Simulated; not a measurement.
## Single-point calculation of CH6FGaN2

- system: CH6FGaN2, multiplicity 3, SMILES C[NH][Ga]([NH2])[F]
- method: UKS B97/aug-pcseg-2

The geometry comes from this level: PBE0-D4/def2-TZVP.

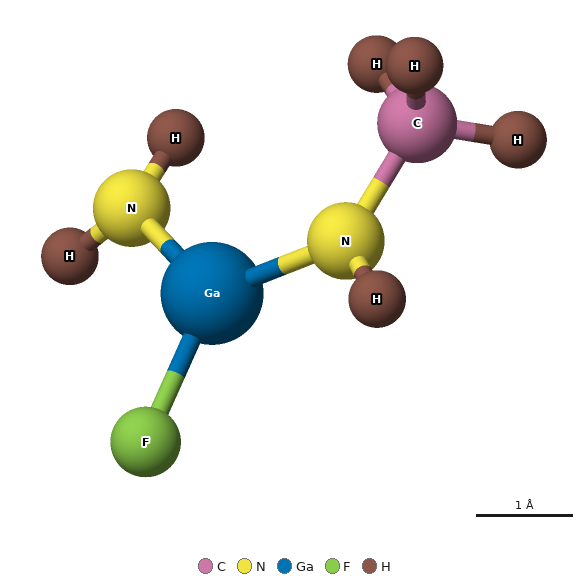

The input geometry (ball-and-stick view, seen at a tilt). Sticks mark near contacts. Bond lengths as drawn: C–H 1.09 to 1.10 Å, C–N 1.44 Å, F–Ga 1.76 Å, Ga–N 1.80 to 1.81 Å and H–N 1.01 Å.

## Input file
```yaml
crystal:
  periodic: [false, false, false]
  atoms:
    - {symbol: C, position_ang: [-1.110754, 0.789137, 1.103074]}
    - {symbol: N, position_ang: [-0.072484, 1.096127, 0.148811]}
    - {symbol: Ga, position_ang: [0.904003, -0.064362, -0.820641]}
    - {symbol: N, position_ang: [0.867995, -1.871879, -0.766864]}
    - {symbol: F, position_ang: [2.112439, 0.655872, -1.875559]}
    - {symbol: H, position_ang: [-2.088750, 1.184008, 0.801508]}
    - {symbol: H, position_ang: [-0.885137, 1.180616, 2.102283]}
    - {symbol: H, position_ang: [-1.222071, -0.292883, 1.206765]}
    - {symbol: H, position_ang: [0.097228, 2.080034, 0.023312]}
    - {symbol: H, position_ang: [0.061840, -2.369460, -0.428389]}
    - {symbol: H, position_ang: [1.335691, -2.387210, -1.494331]}
basis:
  gaussian: {orbitals: aug-pcseg-2, fitting: {mean_field: cc-pVTZ-jkfit}}
magnetization: {spin_polarized: true, initial_magnetization: 2}
hamiltonian: {xc: {name: B97}}
charge: 1
output: {forces: true}
```

Launched with:
```bash
dft run in.yaml --threads 4 --pin off --events-out ev --progress --plain --max-ram 10444MiB
```

## The program's output
```
Error: YAML parse error: error: line 19 column 1: unknown field `charge`, expected one of crystal, accuracy, basis, kpoints, hamiltonian, magnetization, projection, total_charge, correlation, batch, efield, external_charges, scf, relax, neb, saddle, md, ramp, phonons, dielectric, real_time, elastic, magnetic_configurations, gw, evaluate, workflow, output, checkpoint, execution
  --> <input>:19:1
   |
17 | magnetization: {spin_polarized: true, initial_magnetization: 2}
18 | hamiltonian: {xc: {name: B97}}
19 | charge: 1
   | ^ unknown field `charge`, expected one of crystal, accuracy, basis, kpoints, hamiltonian, magnetization, projection, total_charge, correlation, batch, efield, external_charges, scf, relax, neb, saddle, md, ramp, phonons, dielectric, real_time, elastic, magnetic_configurations, gw, evaluate, workflow, output, checkpoint, execution
20 | output: {forces: true}
   |
```

## Outcome

| quantity | value |
| --- | --- |
| outcome | refused by the program |
| hardware | 4 threads of Arm Neoverse V1, 23 GiB of memory available, shared host |

## What went wrong

A setting was made wrong on purpose: key. The program refused the input: “YAML parse error: error: line 19 column 1: unknown field `charge`, expected one of crystal, accuracy, basis, kpoints, hamiltonian, magnetization, projection, total_charge, correlation, batch, efield, external_charges, scf, relax, neb, saddle, md, ramp, phonons, dielectric, real_time, elastic, magnetic_configurations, …”

Cost: the run behind this (11 atoms in its input) lasted 0.05 s of wall time on 4 threads of Arm Neoverse V1. The machine was shared, so the time is rough. The program was a development build.
